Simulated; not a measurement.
## Barriers and T(E) in SiC/NbB2

Wanted: barrier heights, local density of states and T(E) for SiC/NbB2. The semiconductor is SiC zinc blende(111), undoped, with its far face capped by hydrogen, and the metal is NbB2 AlB2(0001), in direct contact. After relaxation the nearest pair at the metal is Nb–Si at 2.99 Å, at a slant. The common net has a side of 3.097 Å, which strains the semiconductor by +0.0 % and the metal by -0.4 %, against typed lattice constants near PBE's. The first steps treat the bulk crystals alone.

Calculated with an electronic-structure code; PBE DFT, plane waves, PAW files, in the first sound run; inputs show where later runs differ.

## Step 1: The starting structure

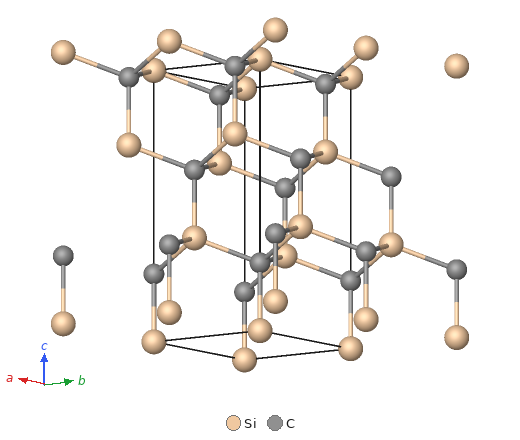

The starting structure, seen from a free direction (silicon light orange, carbon grey). 2×2×1 cells are drawn. Bonds to atoms that aren't drawn are left out. Some periodic images of atoms are drawn too.

## Step 2: Layer spacing of the electrode, 6 atoms, electrode SiC zinc blende(111)

The electrode is held to the junction's net and relaxed along the normal; its spacing is used for the ideal lead layers.

Input file input.yaml:

```yaml
crystal:
  lattice:
    - [3.097, 0.0, 0.0]
    - [-1.5485, 2.6820806755, 0.0]
    - [0.0, 0.0, 7.5866014998]
  atoms:
    - { symbol: Si, position: [0.0, 0.0, 0.0] }
    - { symbol: C, position: [0.0, 0.0, 0.25] }
    - { symbol: Si, position: [0.3333333333, 0.6666666667, 0.3333333333] }
    - { symbol: C, position: [0.3333333333, 0.6666666667, 0.5833333333] }
    - { symbol: Si, position: [0.6666666667, 0.3333333333, 0.6666666667] }
    - { symbol: C, position: [0.6666666667, 0.3333333333, 0.9166666667] }
kpoints:
  mp_grid: { grid: [12, 12, 4] }
scf:
  occupations: { method: fermi_dirac, width: 0.1 }
  max_iter: 150
hamiltonian:
  xc: pbe
relax:
  f_tol: 0.01
  max_steps: 40
  cell: { fix: [a, b, angles] }
```

Command:

```console
dft run input.yaml --threads 4 --pin off --max-ram 12288MiB --backend cpu --events-out ev --progress --plain --runs-dir out
```

Numbers of over 12 decimals in the logs are rounded to 6 here.

Output:

```text
Engine: dft, x86_64-unknown-linux-gnu
Pseudopotentials: kind: paw
Pseudopotential: Si, paw, valence charge 4, recommended cutoff 420 eV (normal), Si.paw
Pseudopotential: C, paw, valence charge 4, recommended cutoff 420 eV (normal), C.paw
Functional definition: PBE
  parameter kappa = 0.804
  parameter beta = 0.066725
  exchange = pbe_x(kappa = kappa, mu = beta*pi^2/3)
  correlation = pbe_c(beta = beta)
Crystal: 6 atoms, lattice volume = 63.017 Å³
Basis set: ecut = 420 eV, 1225 PW (Γ), exchange–correlation on 48×48×108 points (8 copies of the dense FFT grid, shifted against one another)
Bands: 18, of which v1, the nominal top of the filled ones, is band 12 counted from 1 (11 counted from 0)
Symmetry: 18 space group operations
Space group: R3m (ITA 160), of the structure as read, at distance tolerance 4.0e-5 Å
k-points: 69 of 576 (time reversal used)
Non-local potential: Si, projectors of the file, l = 0: 2, l = 1: 2, l = 2: 2
Non-local potential: C, projectors of the file, l = 0: 2, l = 1: 2, l = 2: 1
PAW form: soft (Blöchl's): semilocal exchange-correlation on the pseudo side does not see the compensation charge
PAW one-centre angular grid: Si, 110 points (default); XC on 64 Gauss nodes
PAW one-centre angular grid: C, 110 points (default); XC on 64 Gauss nodes
Initial density: superposition of atomic densities (neutral atoms: chi_scale 0, normalization atom), corrected by the library's trained network
Initial wavefunctions: pseudopotential atomic-orbital guess
Functional: x = pbe(κ = 0.804, μ = 0.219515), c = pbe(β = 0.066725)
SCF iter   1: F=—  HF=-2661.480582 eV  |F-HF|=—  |Δ(HF+E_count)|=         —  Δρ=2.38e-3  dr2=3.80e-3  ethr=1.77e-3  ⟨swp⟩=5.7  Hψ=7146  notcnv=0
preconditioner: auto → none  [insulator: Δε(μ)=1.348 eV  Ē_g=11.854 eV  σ=0.100 eV  W_gap=1.00  n_scr=4 (ndim 8)  ℏωp=22.9 eV  f_vac=0.000  D(μ)=0.00/eV (n_scr^D=0)  ε∞_Penn≈4.7]
SCF iter   2: F=—  HF=-2661.480514 eV  |F-HF|=—  |Δ(HF+E_count)|=   6.78e-5  Δρ=5.54e-4  dr2=5.85e-5  ethr=1.58e-5  ⟨swp⟩=2.3  Hψ=2590  notcnv=0
SCF iter   3: F=—  HF=-2661.480679 eV  |F-HF|=—  |Δ(HF+E_count)|=   1.65e-4  Δρ=2.58e-4  dr2=1.20e-5  ethr=2.44e-7  ⟨swp⟩=2.8  Hψ=1983  notcnv=0
iter 4 did not close the SCF: its close was put off for the readings that it lacked (scf_convergence_deferred on its scf_iter line)
SCF iter   4: F=-2661.480725 eV  HF=-2661.480725 eV  |F-HF|=1.88e-7  |Δ(HF+E_count)|=   4.61e-5  Δρ=1.36e-5  dr2=5.17e-8  ethr=5.01e-8  ⟨swp⟩=2.0  Hψ=1947  notcnv=0
iter 5 did not close the SCF: its close was put off for the readings that it lacked (scf_convergence_deferred on its scf_iter line)
SCF iter   5: F=-2661.480725 eV  HF=-2661.480725 eV  |F-HF|=7.42e-10  |Δ(HF+E_count)|=   2.12e-7  Δρ=1.49e-6  dr2=9.28e-10  ethr=2.16e-10  ⟨swp⟩=2.0  Hψ=1969  notcnv=0
SCF iter   6: F=-2661.480725 eV  HF=-2661.480725 eV  |F-HF|=2.91e-11  |Δ(HF+E_count)|=  8.77e-10  Δρ=2.42e-7  dr2=2.17e-11  ethr=3.87e-12  ⟨swp⟩=1.4  Hψ=3468  notcnv=0
SCF 1 converged in 6 iterations: F = -2661.480725 eV  dr2 = 2.17e-11
  greatest PAW one-centre occupation: 0.643 electrons in one spin orbital (limit 2), on the C atom at site 5 (counted from 0), in its partial waves of l = 0
relax step   1: F+E_penalty+E_count = -2661.48072521 eV  Δ(F+E_penalty+E_count) = +0.000e0 eV  max|allowed force component| = 6.019e-4 eV/Å  Δτ_max = 0.0000 Å  P = -0.028 GPa  Ω = 63.017 Å³  fix = [a, b, alpha, beta, gamma]  reactions: a -0.015, b -0.015 GPa  (6 SCF iters, dr2 threshold 1.00e-7 eV, accepted)
Crystal: 6 atoms, lattice volume = 63.013 Å³
Initial density: handed on by an earlier stage of this run
Initial wavefunctions: those handed on with the density
iter 1 solved again at ethr=1.37e-9 eV; its pass at ethr=3.10e-3 eV (dr2=3.29e-7 eV) is discarded
SCF iter   1: F=—  HF=-2661.480711 eV  |F-HF|=—  |Δ(HF+E_count)|=         —  Δρ=2.20e-5  dr2=3.34e-7  ethr=1.37e-9  ⟨swp⟩=2.6  Hψ=6866  notcnv=0
preconditioner: auto → none  [insulator: Δε(μ)=1.373 eV  Ē_g=11.864 eV  σ=0.100 eV  W_gap=1.00  n_scr=4 (ndim 8)  ℏωp=22.9 eV  f_vac=0.000  D(μ)=0.00/eV (n_scr^D=0)  ε∞_Penn≈4.7]
SCF iter   2: F=—  HF=-2661.480735 eV  |F-HF|=—  |Δ(HF+E_count)|=   2.39e-5  Δρ=5.92e-6  dr2=1.72e-8  ethr=1.37e-9  ⟨swp⟩=2.0  Hψ=2070  notcnv=0
iter 3 did not close the SCF: its close was put off for the readings that it lacked (scf_convergence_deferred on its scf_iter line)
SCF iter   3: F=-2661.480735 eV  HF=-2661.480735 eV  |F-HF|=8.69e-11  |Δ(HF+E_count)|=   4.45e-9  Δρ=1.91e-6  dr2=1.30e-9  ethr=7.19e-11  ⟨swp⟩=2.1  Hψ=2052  notcnv=0
iter 4 did not close the SCF: its close was put off for the readings that it lacked (scf_convergence_deferred on its scf_iter line)
SCF iter   4: F=-2661.480735 eV  HF=-2661.480735 eV  |F-HF|=1.73e-11  |Δ(HF+E_count)|=  1.32e-11  Δρ=3.09e-7  dr2=2.37e-11  ethr=5.40e-12  ⟨swp⟩=2.0  Hψ=2072  notcnv=0
iter 5 did not close the SCF: its close was put off for the readings that it lacked (scf_convergence_deferred on its scf_iter line)
SCF iter   5: F=-2661.480735 eV  HF=-2661.480735 eV  |F-HF|=4.55e-13  |Δ(HF+E_count)|=  1.91e-11  Δρ=2.92e-8  dr2=3.29e-13  ethr=1.00e-12  ⟨swp⟩=1.0  Hψ=1242  notcnv=0
iter 6 did not close the SCF: its close was put off for the readings that it lacked (scf_convergence_deferred on its scf_iter line)
SCF iter   6: F=-2661.480735 eV  HF=-2661.480735 eV  |F-HF|=4.55e-13  |Δ(HF+E_count)|=    0.00e0  Δρ=5.76e-9  dr2=1.10e-14  ethr=1.00e-12  ⟨swp⟩=1.0  Hψ=1242  notcnv=0
SCF iter   7: F=-2661.480735 eV  HF=-2661.480735 eV  |F-HF|=9.09e-13  |Δ(HF+E_count)|=  4.55e-13  Δρ=1.24e-9  dr2=7.57e-16  ethr=1.00e-12  ⟨swp⟩=1.0  Hψ=2760  notcnv=0
SCF 2 converged in 7 iterations: F = -2661.480735 eV  dr2 = 7.57e-16
relax step   2: F+E_penalty+E_count = -2661.48073472 eV  Δ(F+E_penalty+E_count) = -9.504e-6 eV  max|allowed force component| = 1.022e-3 eV/Å  Δτ_max = 0.0000 Å  P = -0.011 GPa  Ω = 63.013 Å³  energy of the carried Pulay correction = +8.637e-6 eV  fix = [a, b, alpha, beta, gamma]  reactions: a -0.010, b -0.010 GPa  (7 SCF iters, dr2 threshold 7.10e-9 eV, accepted)
Initial wavefunctions: pseudopotential atomic-orbital guess (no wavefunctions were taken with the density)
iter 1 solved again at ethr=7.88e-8 eV; its pass at ethr=3.10e-3 eV (dr2=1.89e-5 eV) is discarded
SCF iter   1: F=—  HF=-2661.480710 eV  |F-HF|=—  |Δ(HF+E_count)|=         —  Δρ=4.10e-6  dr2=4.74e-9  ethr=7.88e-8  ⟨swp⟩=3.0  Hψ=10492  notcnv=0
eigensolver tolerance schedule: the retry pair's looser diagonalisation over-reported the residual by 3992.76 of it (diagonalisation noise at 0.11 of the residual, at the tolerance the schedule requests for it); recorded, not acted on — ethr = c·dr2/N_el stays at c = 1.0e-1
SCF iter   2: F=—  HF=-2661.480735 eV  |F-HF|=—  |Δ(HF+E_count)|=   2.42e-5  Δρ=2.25e-6  dr2=1.79e-9  ethr=1.97e-11  ⟨swp⟩=3.0  Hψ=2814  notcnv=0
SCF iter   3: F=—  HF=-2661.480735 eV  |F-HF|=—  |Δ(HF+E_count)|=  2.15e-10  Δρ=1.44e-6  dr2=6.55e-10  ethr=7.46e-12  ⟨swp⟩=1.0  Hψ=1242  notcnv=0
SCF iter   4: F=—  HF=-2661.480735 eV  |F-HF|=—  |Δ(HF+E_count)|=  4.50e-11  Δρ=9.20e-7  dr2=2.45e-10  ethr=2.73e-12  ⟨swp⟩=1.0  Hψ=1242  notcnv=0
SCF iter   5: F=—  HF=-2661.480735 eV  |F-HF|=—  |Δ(HF+E_count)|=  2.27e-12  Δρ=7.00e-7  dr2=1.38e-10  ethr=1.02e-12  ⟨swp⟩=1.0  Hψ=1242  notcnv=0
SCF iter   6: F=—  HF=-2661.480735 eV  |F-HF|=—  |Δ(HF+E_count)|=  1.36e-12  Δρ=5.39e-7  dr2=8.16e-11  ethr=1.00e-12  ⟨swp⟩=1.0  Hψ=1242  notcnv=0
iter 7 did not close the SCF: its close was put off for the readings that it lacked (scf_convergence_deferred on its scf_iter line)
SCF iter   7: F=-2661.480735 eV  HF=-2661.480735 eV  |F-HF|=4.55e-13  |Δ(HF+E_count)|=  1.82e-12  Δρ=2.87e-7  dr2=2.32e-11  ethr=1.00e-12  ⟨swp⟩=1.0  Hψ=1242  notcnv=0
iter 8 did not close the SCF: its close was put off for the readings that it lacked (scf_convergence_deferred on its scf_iter line)
SCF iter   8: F=-2661.480735 eV  HF=-2661.480735 eV  |F-HF|=9.09e-13  |Δ(HF+E_count)|=  9.09e-13  Δρ=1.05e-7  dr2=3.08e-12  ethr=1.00e-12  ⟨swp⟩=1.0  Hψ=1242  notcnv=0
iter 9 did not close the SCF: its close was put off for the readings that it lacked (scf_convergence_deferred on its scf_iter line)
SCF iter   9: F=-2661.480735 eV  HF=-2661.480735 eV  |F-HF|=1.36e-12  |Δ(HF+E_count)|=  9.09e-13  Δρ=3.66e-8  dr2=3.67e-13  ethr=1.00e-12  ⟨swp⟩=1.0  Hψ=1242  notcnv=0
iter 10 did not close the SCF: its close was put off for the readings that it lacked (scf_convergence_deferred on its scf_iter line)
SCF iter  10: F=-2661.480735 eV  HF=-2661.480735 eV  |F-HF|=9.09e-13  |Δ(HF+E_count)|=    0.00e0  Δρ=3.79e-10  dr2=8.58e-17  ethr=1.00e-12  ⟨swp⟩=1.0  Hψ=1242  notcnv=0
SCF iter  11: F=-2661.480735 eV  HF=-2661.480735 eV  |F-HF|=4.55e-13  |Δ(HF+E_count)|=  9.09e-13  Δρ=4.01e-10  dr2=8.20e-17  ethr=1.00e-12  ⟨swp⟩=1.0  Hψ=2766  notcnv=0
SCF 3 converged in 11 iterations: F = -2661.480735 eV  dr2 = 8.20e-17
relax step   3: F+E_penalty+E_count = -2661.48073472 eV  Δ(F+E_penalty+E_count) = +0.000e0 eV  max|allowed force component| = 1.022e-3 eV/Å  Δτ_max = 0.0000 Å  P = -0.012 GPa  Ω = 63.013 Å³  fix = [a, b, alpha, beta, gamma]  reactions: a -0.011, b -0.011 GPa  stress off target by 1.37e-2 GPa on what of the cell is left free  SCF on the basis re-selected at this cell (its energy is not comparable with the rows above)  (11 SCF iters)
basis re-selected at this cell: Δ(F+E_penalty+E_count) = +0.000e0 eV, ΔP = -0.000 GPa vs the last step (what re-selecting the basis moved, of the pressure what is left beyond the Pulay correction that the steps carried, after the strain that the cell walked since its last selection, with what the two solves' SCF thresholds leave and, on support functions, any second-order correction that the steps lacked; it is no measure of the basis error at this ecutwfc). This SCF's stress stands 1.37e-2 GPa from its target on what of the cell is left free (relax.cell.stress_tol is 5.00e-2 GPa) and its largest allowed force component is 1.02e-3 eV/Å (relax.f_tol is 1.00e-2 eV/Å): [rest of the remark cut]
SCF converged after 11 iterations
Free energy (F): -2661.480735 eV
Harris-Foulkes:  -2661.480735 eV  (|F-HF|=4.55e-13)
Internal energy: -2661.480680 eV  (E = F + TS)
E sigma→0 (E₀):  -2661.480708 eV
Entropy (-TS):   -0.000054 eV (-0.009 meV/atom)
Fermi energy:    10.071551 eV
--- Per-component energies (eV) ---
  E_band       = 82.509951
  E_kinetic    = 404.742827
  E_local      = -315.956988  (includes V_loc(G=0)·N_el)
  E_nonlocal   = 154.990211
  E_hartree    = 96.611039
  E_xc         = -315.708293
  E_vxc        = -327.066085  (∫ρ·V_xc dr)
  E_paw        = -1836.062422  (= ΣΔE_a)
  E_vpaw       = -27.422126  (= ΣTr[D̂ρ^β])
  E_aug_tail   = 0.000034  (compensation charges beyond the density's cutoff)
  E_ewald      = -850.097088
  E_smearing   = -0.000054  (= −TS)
  E_closure    = 0.000000  (closes the sum)
  Σ components = -2661.480735   (vs F -2661.480735, Δ=0.00e0)
--- Forces (eV/Å), atoms counted from 1 ---
  atom   1  Si    -0.00000000     0.00000000     0.00102225
  atom   2  C      0.00000000     0.00000000    -0.00102213
  atom   3  Si    -0.00000000    -0.00000000     0.00102225
  atom   4  C      0.00000000     0.00000000    -0.00102213
  atom   5  Si    -0.00000000     0.00000000     0.00102225
  atom   6  C      0.00000000     0.00000000    -0.00102213
  max |Σ_I F_I| component: 3.53e-7 eV/Å
--- Stress (GPa, compression-positive) ---
       -0.010601      -0.000000      -0.000000
        0.000000      -0.010601      -0.000000
       -0.000000      -0.000000      -0.013740
  P = ⅓ Tr σ = -0.0116 GPa (-0.116 kbar)
--- Relaxed structure (2 steps of the walk, 2 accepted, 1 SCFs on fresh bases) ---
  F+E_penalty+E_count = -2661.48073472 eV   max|allowed force component| = 1.022e-3 eV/Å   (the final SCF, on the basis selected at the relaxed cell)
  cell:  # Å, volume = 63.0125 Å³
    - [3.097000, 0, 0]
    - [-1.548500, 2.682081, 0]
    - [0, 0, 7.586017]
  atoms:
    - { symbol: Si, position: [0, 0, -3.873736405618072e-6] }
    - { symbol: C, position: [0, 0, 0.250004] }
    - { symbol: Si, position: [0.333333, 0.666667, 0.333329] }
    - { symbol: C, position: [0.333333, 0.666667, 0.583337] }
    - { symbol: Si, position: [0.666667, 0.333333, 0.666663] }
    - { symbol: C, position: [0.666667, 0.333333, 0.916671] }
```

Run time: 7 s. Hardware: 4 threads of AMD EPYC 7R13 (Zen 3), shared host; peak memory 0.51 GiB; 22 s of CPU time.

Little changed from the start: no atom moved by 0.005 Å and no cell edge by 0.1 %.

This step gave:

| Property | Result |
| --- | --- |
| free energy | -2661.4807 eV |
| Fermi energy | 10.07 eV |
| pressure | -0.01165 GPa |

[end of part 1 of 6]

[Logs are printed without paths, hosts, clocks, repeated set-up lines and the standing remarks that a program may print on its own settings, such as how far it seeks lower states.]

[Hosts, paths, dates, database ids (printed as entryN), source tags and the programs' standing remarks are cut or masked in the printed files.]
